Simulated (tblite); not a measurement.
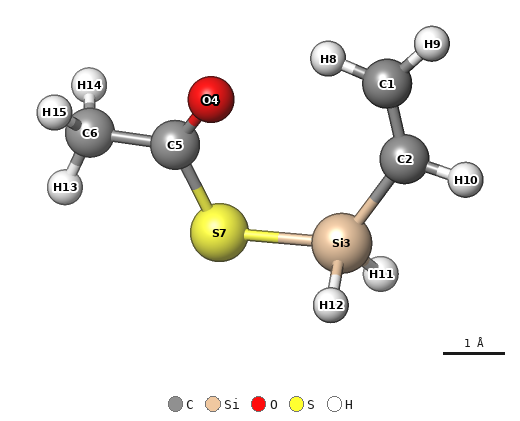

Figure 1. The structure as given in the input (ball-and-stick view, seen at a tilt; atoms are numbered from 1 in the order of the input). Bond lengths as drawn: C–C 1.32 to 1.50 Å, C–H 1.08 to 1.09 Å, C–O 1.20 Å, C–S 1.76 Å, C–Si 1.88 Å, H–Si 1.46 Å and S–Si 2.20 Å.

**Saddle-point search of C$_{4}$H$_{8}$OSSi**

The run: saddle-point search of C$_{4}$H$_{8}$OSSi. Method and program: GFN2-xTB saddle search (eigenvector following) and harmonic vibrations, gas phase (tblite 0.8.0).

### Output
```
step      E/eV     max force
  0    -589.41692   0.0855
  1    -589.41724   0.1026
  2    -589.40942   0.3709
  3    -589.41574   0.0786
  4    -589.41112   0.1155
  5    -589.40687   0.1515
  6    -589.40416   0.0862
  7    -589.40162   0.1037
  8    -589.39849   0.1556
  9    -589.39735   0.1675
 10    -589.39658   0.3038
 11    -589.39923   0.0806
 12    -589.39993   0.0527
 13    -589.40094   0.0766
 14    -589.40224   0.0948
 15    -589.40374   0.0720
 16    -589.40572   0.0751
 17    -589.40840   0.1376
 18    -589.40693   0.0427
 19    -589.40884   0.0542
 20    -589.41105   0.0601
 21    -589.41346   0.0484
 22    -589.41710   0.0830
 23    -589.42111   0.1062
 24    -589.42562   0.1046
 25    -589.43251   0.1242
 26    -589.43996   0.1307
 27    -589.44680   0.1947
 28    -589.45340   0.2311
 29    -589.46093   0.2098
 30    -589.46715   0.2629
 31    -589.47648   0.1631
 32    -589.48358   0.2002
 33    -589.49104   0.1779
 34    -589.49968   0.1688
 35    -589.50616   0.1729
 36    -589.51475   0.1191
 37    -589.52062   0.1898
 38    -589.52723   0.1779
 39    -589.53316   0.1549
 40    -589.53671   0.2322
 41    -589.54114   0.1188
 42    -589.54168   0.1196
 43    -589.53981   0.5855
 44    -589.54353   0.0425
 45    -589.54295   0.1207
 46    -589.54392   0.0172
 47    -589.54428   0.0158
 48    -589.54454   0.0534
 49    -589.54444   0.0084
 50    -589.54462   0.0078
 51    -589.54480   0.0185
 52    -589.54490   0.0390
 53    -589.54501   0.0150
 54    -589.54491   0.0683
 55    -589.54506   0.0076
 56    -589.54511   0.0105
 57    -589.54512   0.0105
 58    -589.54513   0.0020
lowest wavenumbers (cm-1): -44.7 44.1 60.8 77.2 133.4 177.4
```

### Trajectory as extended XYZ (Å, eV, eV/Å), 12 frames, from step=0 to step=58
```
15
Properties=species:S:1:pos:R:3:forces:R:3 step=0 energy=-589.41692
C     2.4401    0.6651    0.0262    0.0090  -0.0080  -0.0110
C     2.3071   -0.6527    0.0171    0.0130  -0.0080  -0.0080
Si    0.7936   -1.7645    0.0011    0.0080   0.0060   0.0000
O    -0.4560    1.2425    0.3822   -0.0130   0.0300   0.0790
C    -1.4111    0.5882    0.0605    0.0050   0.0240   0.0250
C    -2.8020    1.1296   -0.0745   -0.0100   0.0000   0.0010
S    -1.2853   -1.1244   -0.3224   -0.0040   0.0080  -0.0610
H     1.5967    1.3318    0.0205    0.0060  -0.0120  -0.0100
H     3.4135    1.1325    0.0541    0.0070  -0.0070  -0.0120
H     3.2131   -1.2514    0.0379    0.0120  -0.0080  -0.0080
H     0.8943   -2.6733   -1.1404    0.0130  -0.0230   0.0130
H     0.6889   -2.4689    1.2789   -0.0120   0.0160   0.0110
H    -3.5367    0.3326   -0.1218    0.0040  -0.0130  -0.0030
H    -2.8536    1.7232   -0.9867   -0.0070  -0.0110  -0.0090
H    -3.0027    1.7898    0.7672   -0.0320   0.0060  -0.0070
15
Properties=species:S:1:pos:R:3:forces:R:3 step=5 energy=-589.40687
C     2.4779    0.6319    0.0353   -0.0130  -0.0100  -0.0050
C     2.3445   -0.6862    0.0411    0.0070   0.0100  -0.0040
Si    0.8136   -1.7707    0.0080   -0.0120  -0.0200   0.0000
O    -0.4786    1.3927    0.2268   -0.1080  -0.1060   0.0080
C    -1.4178    0.6717    0.0186    0.0820   0.0360   0.0210
C    -2.8453    1.1251   -0.0708    0.0360  -0.0170  -0.0060
S    -1.2580   -1.0710   -0.2355    0.0310   0.0540  -0.0140
H     1.6324    1.2972    0.0080    0.0140  -0.0160  -0.0020
H     3.4510    1.0999    0.0672   -0.0050   0.0030  -0.0060
H     3.2470   -1.2903    0.0789   -0.0140   0.0150  -0.0060
H     0.8779   -2.6508   -1.1604    0.0020   0.0040   0.0310
H     0.7155   -2.5148    1.2659   -0.0130   0.0300  -0.0200
H    -3.5212    0.2813   -0.1566   -0.0070  -0.0210  -0.0030
H    -2.9545    1.7719   -0.9394    0.0100   0.0130  -0.0260
H    -3.0843    1.7121    0.8129   -0.0100   0.0250   0.0340
15
Properties=species:S:1:pos:R:3:forces:R:3 step=10 energy=-589.39658
C     2.4746    0.6287    0.0007    0.0440   0.0750   0.0010
C     2.3284   -0.6780    0.1424   -0.0600  -0.0800  -0.0110
Si    0.8139   -1.7752   -0.0152   -0.0270  -0.0250  -0.0020
O    -0.4587    1.3986    0.0787   -0.2260  -0.2020  -0.0210
C    -1.4130    0.6691   -0.0017    0.1650   0.0900   0.0180
C    -2.8408    1.1274   -0.0517   -0.0500   0.0420   0.0140
S    -1.2793   -1.0942   -0.0742    0.0550   0.1050   0.0030
H     1.6446    1.2810   -0.1902   -0.0680   0.0680  -0.0280
H     3.4402    1.1035    0.0928    0.0100  -0.0040   0.0060
H     3.2145   -1.2665    0.3462    0.0760  -0.0700   0.0260
H     0.8739   -2.5075   -1.2830   -0.0050   0.0200   0.0340
H     0.7466   -2.6654    1.1461    0.0000   0.0250  -0.0320
H    -3.5252    0.2817   -0.0878    0.0690   0.0970   0.0000
H    -2.9766    1.7576   -0.9342    0.0070  -0.0730   0.1020
H    -3.0431    1.7391    0.8311    0.0090  -0.0670  -0.1100
15
Properties=species:S:1:pos:R:3:forces:R:3 step=15 energy=-589.40374
C     2.4661    0.6212   -0.0958   -0.0280  -0.0370   0.0040
C     2.3049   -0.6615    0.1975    0.0350   0.0360   0.0000
Si    0.8101   -1.7773   -0.0117    0.0060   0.0030  -0.0010
O    -0.4440    1.3700    0.1416   -0.0120  -0.0140   0.0100
C    -1.4024    0.6575    0.0197    0.0140   0.0020   0.0010
C    -2.8252    1.1296   -0.0346   -0.0030  -0.0180  -0.0070
S    -1.2781   -1.1000   -0.1151    0.0020   0.0090  -0.0060
H     1.6597    1.2400   -0.4530    0.0470  -0.0460   0.0090
H     3.4164    1.1155    0.0443   -0.0140   0.0020  -0.0050
H     3.1652   -1.2123    0.5716   -0.0530   0.0460  -0.0160
H     0.9003   -2.4959   -1.2827    0.0020  -0.0040  -0.0030
H     0.7241   -2.6752    1.1392   -0.0020  -0.0020   0.0040
H    -3.5044    0.3081   -0.2397    0.0090   0.0070   0.0020
H    -2.9160    1.8951   -0.8032    0.0000   0.0090  -0.0020
H    -3.0766    1.5851    0.9219   -0.0030   0.0060   0.0110
15
Properties=species:S:1:pos:R:3:forces:R:3 step=21 energy=-589.41346
C     2.4562    0.6057   -0.1518   -0.0190  -0.0120  -0.0050
C     2.2664   -0.6376    0.2656    0.0170   0.0150   0.0060
Si    0.8093   -1.7831   -0.0346    0.0060  -0.0020  -0.0010
O    -0.4184    1.3453    0.1351    0.0000  -0.0040   0.0050
C    -1.3870    0.6449    0.0293    0.0030  -0.0010   0.0020
C    -2.8054    1.1316   -0.0115    0.0020   0.0000   0.0010
S    -1.2834   -1.1161   -0.0905    0.0000   0.0000   0.0000
H     1.6982    1.1639   -0.6750    0.0340  -0.0330   0.0030
H     3.3763    1.1344    0.0500   -0.0130   0.0020  -0.0040
H     3.0750   -1.1241    0.8040   -0.0370   0.0310  -0.0030
H     0.9178   -2.4229   -1.3456    0.0010   0.0060  -0.0020
H     0.7300   -2.7456    1.0631    0.0000  -0.0030  -0.0070
H    -3.4926    0.3194   -0.2261    0.0020   0.0020   0.0000
H    -2.8936    1.9114   -0.7662    0.0040   0.0010   0.0040
H    -3.0488    1.5727    0.9543    0.0010  -0.0010   0.0010
15
Properties=species:S:1:pos:R:3:forces:R:3 step=26 energy=-589.43996
C     2.4298    0.5800   -0.2225   -0.0430  -0.0020  -0.0220
C     2.1869   -0.5930    0.3456    0.0480   0.0100   0.0230
Si    0.8106   -1.7959   -0.0854    0.0180  -0.0070   0.0010
O    -0.3740    1.2864    0.2459   -0.0190  -0.0180   0.0040
C    -1.3553    0.6147    0.0855    0.0140   0.0070   0.0070
C    -2.7615    1.1343    0.0250   -0.0100   0.0190   0.0070
S    -1.2858   -1.1438   -0.1108    0.0010   0.0080   0.0020
H     1.7753    1.0128   -0.9647    0.0890  -0.0720   0.0630
H     3.2816    1.1812    0.0610   -0.0370  -0.0030  -0.0180
H     2.8835   -0.9548    1.0987   -0.0910   0.0620  -0.0590
H     0.9576   -2.3168   -1.4441   -0.0010   0.0130   0.0070
H     0.7431   -2.8447    0.9302    0.0020   0.0020  -0.0170
H    -3.4722    0.3248   -0.1124    0.0140   0.0220   0.0050
H    -2.8400    1.8429   -0.7998    0.0050  -0.0240   0.0280
H    -2.9796    1.6719    0.9478    0.0100  -0.0170  -0.0310
15
Properties=species:S:1:pos:R:3:forces:R:3 step=31 energy=-589.47648
C     2.4452    0.5346   -0.2868   -0.0470  -0.0120  -0.0360
C     2.0804   -0.5303    0.4138    0.0620   0.0190   0.0370
Si    0.8114   -1.7930   -0.1498    0.0110  -0.0050   0.0030
O    -0.3463    1.2172    0.3918   -0.0240  -0.0200   0.0010
C    -1.3342    0.5761    0.1637    0.0080   0.0070   0.0080
C    -2.7245    1.1303    0.0694   -0.0490   0.0490   0.0020
S    -1.2944   -1.1750   -0.1155    0.0070   0.0190   0.0060
H     1.9831    0.7887   -1.2317    0.0920  -0.0590   0.1210
H     3.2001    1.2208    0.0664   -0.0250  -0.0070  -0.0210
H     2.5698   -0.7217    1.3663   -0.0850   0.0510  -0.1200
H     0.9908   -2.1589   -1.5536   -0.0050   0.0110   0.0120
H     0.7834   -2.9382    0.7561    0.0010   0.0070  -0.0170
H    -3.4637    0.3326    0.0670    0.0440   0.0680   0.0030
H    -2.8032    1.7018   -0.8588   -0.0040  -0.0600   0.0900
H    -2.8980    1.8150    0.9017    0.0140  -0.0670  -0.0890
15
Properties=species:S:1:pos:R:3:forces:R:3 step=36 energy=-589.51475
C     2.5683    0.4683   -0.3271   -0.0420  -0.0570  -0.0040
C     1.9879   -0.4509    0.4330    0.0440   0.0640   0.0030
Si    0.7981   -1.7474   -0.2130    0.0090   0.0060   0.0040
O    -0.3691    1.1680    0.5014   -0.0340  -0.0270  -0.0050
C    -1.3576    0.5427    0.2338    0.0230   0.0130   0.0090
C    -2.7394    1.1108    0.1137   -0.0120   0.0240  -0.0020
S    -1.3229   -1.2017   -0.0843   -0.0010   0.0160   0.0020
H     2.3661    0.5491   -1.3862    0.0420  -0.0310   0.1070
H     3.2541    1.1963    0.0773   -0.0060  -0.0060  -0.0130
H     2.2172   -0.4714    1.4947   -0.0380   0.0280  -0.1050
H     0.9689   -1.9886   -1.6428   -0.0010   0.0050  -0.0050
H     0.8351   -2.9598    0.5989    0.0010  -0.0010  -0.0070
H    -3.4904    0.3374    0.2463    0.0100   0.0200   0.0050
H    -2.8444    1.5357   -0.8859   -0.0020  -0.0240   0.0400
H    -2.8718    1.9115    0.8400    0.0060  -0.0300  -0.0300
15
Properties=species:S:1:pos:R:3:forces:R:3 step=42 energy=-589.54168
C     2.7289    0.3836   -0.3439   -0.0410  -0.0490  -0.0130
C     1.8998   -0.3430    0.3938    0.0470   0.0500   0.0080
Si    0.7950   -1.6900   -0.2940   -0.0260  -0.0300  -0.0210
O    -0.4228    1.1116    0.6342   -0.0760  -0.0760  -0.0350
C    -1.3989    0.5233    0.2563    0.0450  -0.0080   0.0030
C    -2.7856    1.0892    0.1957    0.0630  -0.0460   0.0060
S    -1.3376   -1.1553   -0.3220    0.0570   0.0980   0.0380
H     2.8098    0.2554   -1.4146   -0.0100   0.0030   0.1120
H     3.3574    1.1472    0.0872   -0.0030  -0.0050  -0.0130
H     1.8539   -0.1578    1.4627    0.0100  -0.0060  -0.1030
H     1.0642   -1.9736   -1.7034   -0.0180   0.0150   0.0580
H     0.7992   -2.8797    0.5575   -0.0040   0.0340  -0.0310
H    -3.5162    0.3406    0.4806   -0.0440  -0.0610   0.0230
H    -2.9908    1.3883   -0.8289   -0.0070   0.0140  -0.0790
H    -2.8563    1.9603    0.8388    0.0060   0.0670   0.0470
15
Properties=species:S:1:pos:R:3:forces:R:3 step=47 energy=-589.54428
C     2.7528    0.3720   -0.3396   -0.0080  -0.0090   0.0030
C     1.9005   -0.3351    0.3882    0.0090   0.0090  -0.0040
Si    0.7927   -1.6757   -0.3065   -0.0020  -0.0010  -0.0010
O    -0.4382    1.1003    0.6738   -0.0100  -0.0100  -0.0040
C    -1.4077    0.5230    0.2658    0.0060   0.0000   0.0000
C    -2.7949    1.0852    0.2004   -0.0090  -0.0030  -0.0060
S    -1.3345   -1.1353   -0.3542    0.0040   0.0110   0.0030
H     2.8538    0.2285   -1.4038   -0.0010   0.0000   0.0110
H     3.3827    1.1329    0.0936    0.0000   0.0000   0.0000
H     1.8359   -0.1358    1.4507    0.0010   0.0000  -0.0100
H     1.0667   -1.9558   -1.7124   -0.0010   0.0010   0.0010
H     0.7865   -2.8667    0.5392    0.0000   0.0010  -0.0010
H    -3.5168    0.3500    0.5471    0.0100   0.0110  -0.0020
H    -3.0261    1.3194   -0.8382    0.0010  -0.0050   0.0150
H    -2.8535    1.9933    0.7959   -0.0010  -0.0050  -0.0060
15
Properties=species:S:1:pos:R:3:forces:R:3 step=52 energy=-589.54490
C     2.7684    0.3655   -0.3272    0.0000   0.0000   0.0010
C     1.8992   -0.3339    0.3874    0.0000   0.0000   0.0000
Si    0.7921   -1.6667   -0.3236    0.0000   0.0000   0.0000
O    -0.4444    1.0977    0.6810   -0.0010  -0.0010   0.0000
C    -1.4111    0.5275    0.2573   -0.0020  -0.0010  -0.0010
C    -2.8015    1.0832    0.2073   -0.0240   0.0010  -0.0080
S    -1.3312   -1.1153   -0.4010    0.0010   0.0010   0.0000
H     2.8854    0.2199   -1.3891    0.0000   0.0000   0.0010
H     3.3977    1.1217    0.1154    0.0000   0.0000   0.0000
H     1.8194   -0.1328    1.4482    0.0000   0.0000   0.0000
H     1.0826   -1.9471   -1.7260    0.0000   0.0000   0.0000
H     0.7686   -2.8585    0.5208    0.0000   0.0000   0.0000
H    -3.5000    0.3761    0.6504    0.0230   0.0270  -0.0140
H    -3.0878    1.2276   -0.8342    0.0070  -0.0050   0.0380
H    -2.8374    2.0351    0.7332   -0.0030  -0.0240  -0.0150
15
Properties=species:S:1:pos:R:3:forces:R:3 step=58 energy=-589.54513
C     2.7712    0.3659   -0.3169    0.0000   0.0000   0.0000
C     1.8981   -0.3374    0.3891    0.0000   0.0000   0.0000
Si    0.7920   -1.6637   -0.3354    0.0000   0.0000   0.0000
O    -0.4454    1.0936    0.6858    0.0000   0.0000   0.0000
C    -1.4105    0.5297    0.2503    0.0000   0.0000   0.0000
C    -2.8020    1.0834    0.2089   -0.0010   0.0000   0.0000
S    -1.3281   -1.1032   -0.4319    0.0000   0.0000   0.0000
H     2.8926    0.2275   -1.3793    0.0000   0.0000   0.0000
H     3.3996    1.1181    0.1337    0.0000   0.0000   0.0000
H     1.8141   -0.1436    1.4509    0.0000   0.0000   0.0000
H     1.0937   -1.9416   -1.7359    0.0000   0.0000   0.0000
H     0.7565   -2.8576    0.5058    0.0000   0.0000   0.0000
H    -3.4791    0.4087    0.7280    0.0010   0.0010  -0.0010
H    -3.1308    1.1536   -0.8259    0.0000   0.0000   0.0020
H    -2.8217    2.0666    0.6727    0.0000  -0.0010  -0.0010
```

This output came from the following input.

### The input
```
{"job": {"xc": "GFN2-xTB", "basis": "xTB", "kind": "saddle"}, "charge": 0, "multiplicity": 1}
C      2.440129     0.665052     0.026199
C      2.307080    -0.652737     0.017149
Si     0.793609    -1.764485     0.001072
O     -0.455985     1.242541     0.382231
C     -1.411145     0.588187     0.060491
C     -2.802042     1.129557    -0.074469
S     -1.285296    -1.124429    -0.322366
H      1.596733     1.331833     0.020544
H      3.413534     1.132451     0.054077
H      3.213145    -1.251380     0.037900
H      0.894312    -2.673303    -1.140439
H      0.688936    -2.468875     1.278918
H     -3.536693     0.332589    -0.121767
H     -2.853605     1.723153    -0.986708
H     -3.002712     1.789847     0.767168
```

The first line tells a small driver script what to run in tblite; the rest is the geometry in Å.

Command:
```bash
OMP_NUM_THREADS=1 python <driver script> task.json out
```

### Key numbers

- outcome: converged
- total energy: −589.5451 eV
- point group: C1
- hardware: 1 CPU thread, shared host
- wall time: 18 s
- peak memory: 0.2 GiB

Hardware used: one thread of Arm Neoverse N1. The machine was shared with other jobs.
